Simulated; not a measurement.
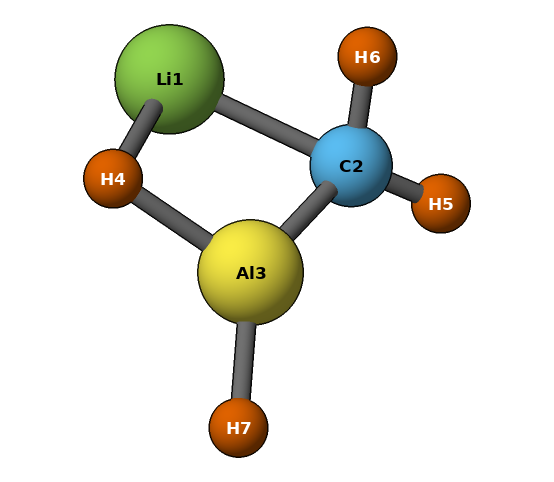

The questions are on Mulliken charges. The computed structure is the end point of a PBE-D4/def2-SVP optimisation. No frequency run is at hand to confirm it as a minimum. Level of theory: RKS PBE-D4/def2-SVP.

Give the Mulliken charges atom by atom.

```csv
atom,value (e)
Li1,0.49
C2,−0.57
Al3,0.37
H4,−0.25
H5,0.05
H6,0.04
H7,−0.13
```

Mulliken values depend strongly on the basis set and can even reverse the polarity of a bond.

Cost: the run behind this (7 atoms in its input) took 27 s on 2 threads of Arm Neoverse V1. The host was shared, so the time is rough. The program was a development build.
